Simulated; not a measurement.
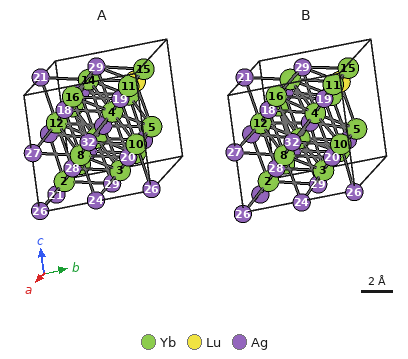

Two geometries of a defect cell of composition Yb$_{16}$LuAg$_{15}$, drawn at one scale. One is the start of a relaxation, the other its converged end. A ball-and-stick model of the cell of the calculation, reduced to other axes (origin shifted), seen slightly off an axis. Lengths and directions refer to the drawn axes.

These are results of DFT PBE, scalar-relativistic, plane waves, PAW, not measurements. Set-up: plane-wave cutoff 420 eV; k-point mesh 3 × 3 × 3; occupations gaussian; smearing width 0.05 eV; no spin polarisation; atoms relaxed in a fixed cell; force threshold 0.03 eV/Å; at most 40 steps.

Question: Which one is relaxed?

Answer: Structure B is the relaxed one. Atoms near the defect were shaken at random by about 0.05 Å in each direction, so part of the fall in energy undoes that. Over 3 accepted moves (4 points after the start) the energy falls by 0.777 eV per cell of the calculation. The largest force component goes from 0.97 to 0.016 eV/Å. 1 step only repeated the SCF at the same geometry. An Ag atom moves most: 0.27 Å along [−3 2 2]. Largest moves by element: Ag 0.27 Å, Yb 0.25 Å, Lu 0.12 Å. The cell stays as it was. Near-neighbour distances that change, for instance: Yb–Yb 3.471 → 3.822 Å, Lu–Yb 2.975 → 3.310 Å, Ag–Yb 3.289 → 3.050 Å, Yb–Yb 3.583 → 3.822 Å. Cost: 5.7 min on 8 threads of AMD EPYC 9R45 96-Core Processor (Zen 5), with other jobs on the host, peak memory 9.1 GiB.

Limits of the set-up: 4f states are treated without a Hubbard U.
